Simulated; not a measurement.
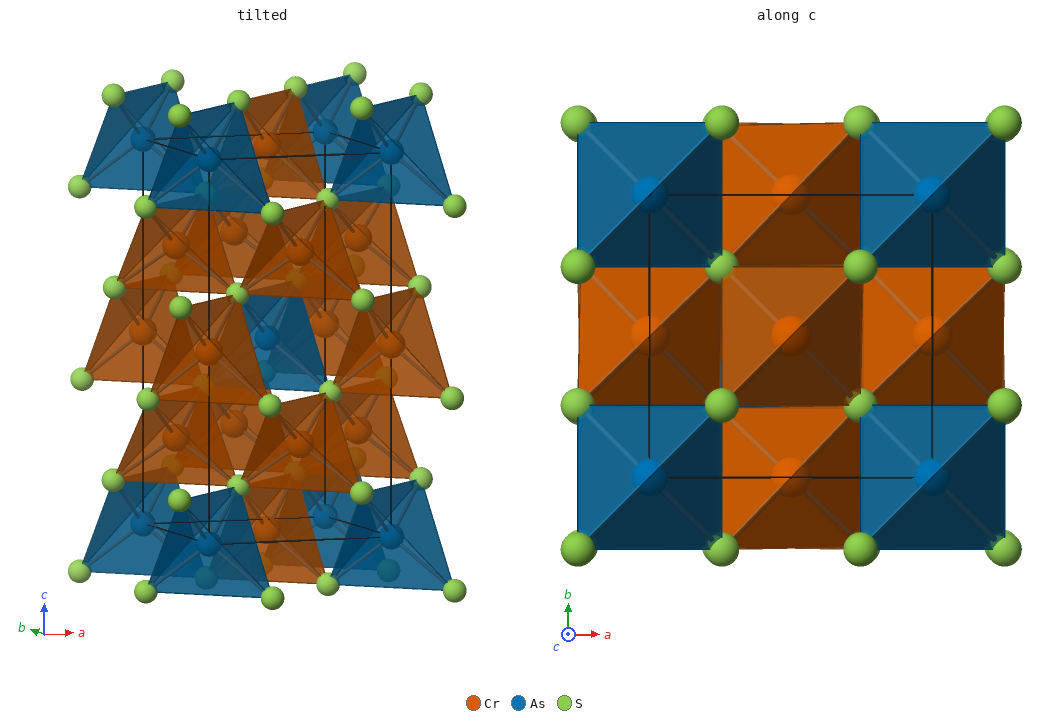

We look at a polyhedral model of the crystal slightly off an axis and along the c axis. One conventional unit cell is framed, with atoms on its boundary repeated. Some neighbours outside the box are added. Cell: a = 5.23 Å, b = 5.23 Å, c = 10.45 Å, α = 90.00°, β = 90.00°, γ = 90.00°.

This is a generated cell, made by putting these elements into a known structure type (the compound may or may not exist in this form), not relaxed. It went into a calculation with the program.

Describe the crystal.

The stoichiometry is Cr3AsS4. Space group: I-42m (No. 121). Lattice: body-centred tetragonal. With Z = 2, the cell contains 6 Cr, 2 As, 8 S. The polyhedra are AsS4 tetrahedra and CrS4 tetrahedra; they share corners. The coordination shell of Cr holds four S in a tetrahedral arrangement at about 2.2 to 2.3 Å. Each As atom has four S in a tetrahedral arrangement at about 2.3 Å around it. The S atoms are each bonded to three Cr and one As in a tetrahedral arrangement (about 2.2 to 2.3 Å to Cr, 2.3 Å to As). The bonds build a three-dimensional framework.

The numbers come from DFT, PAW plane waves, PBE, using an energy cutoff of 420 eV, k-points about 0.34 Å⁻¹ apart, Gaussian smearing of 0.021 eV, spinor wavefunctions.

Which atoms carry magnetic moments in this run, and how do they order?

The state reached is non-collinear with a net moment. Sizes: Cr 2.3 to 2.6 μB; net moment 0.6 μB in the run's cell of 8 atoms.

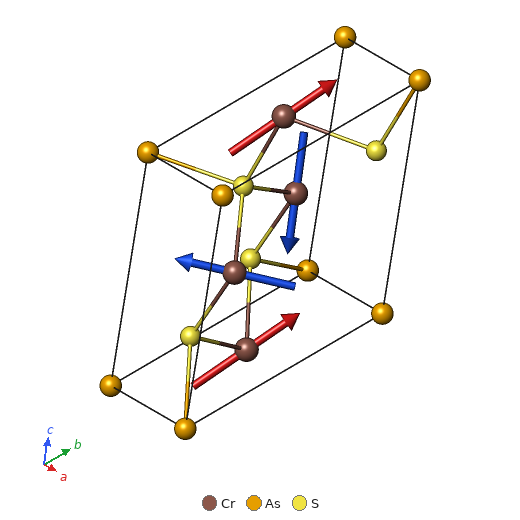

Site moments above 0.25 μB as arrows, small induced ones on non-metal atoms left out (red along the largest or up, blue against, purple across). The run's cell of 8 atoms is drawn, so axes and origin can differ from the first picture.

Is it conducting or gapped at this level?

A metal: bands cross the Fermi level.

What are the atomic charges by Bader's partition?

Cr +1.03 e; As +0.76 e; S -0.96 e.

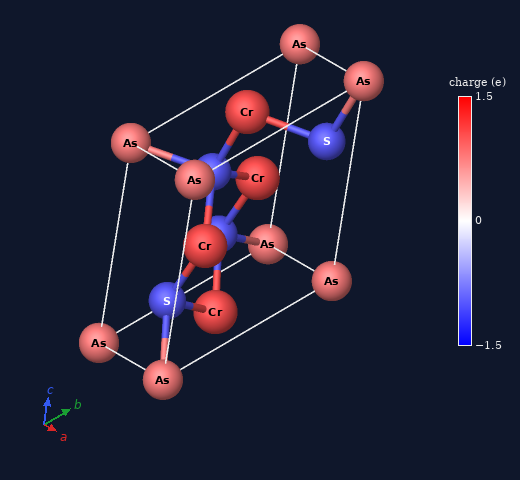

The atoms coloured by those charges. The run's cell of 8 atoms is drawn, so axes and origin can differ from the first picture.

Does the calculation find this structure at rest?

No. The largest force is 0.55 eV/Å, on S. The pressure is 8.9 GPa, so the cell would expand.

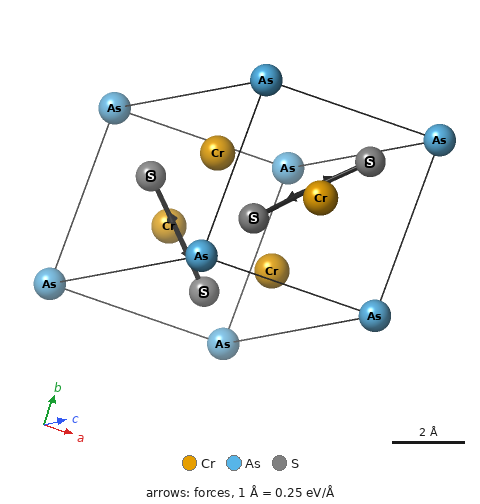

The forces as arrows. The run's cell of 8 atoms is drawn, so axes and origin can differ from the first picture.

The run behind this (8 atoms in its input) took 72 s (wall time) on 4 threads (processor not recorded). The program was a development build.
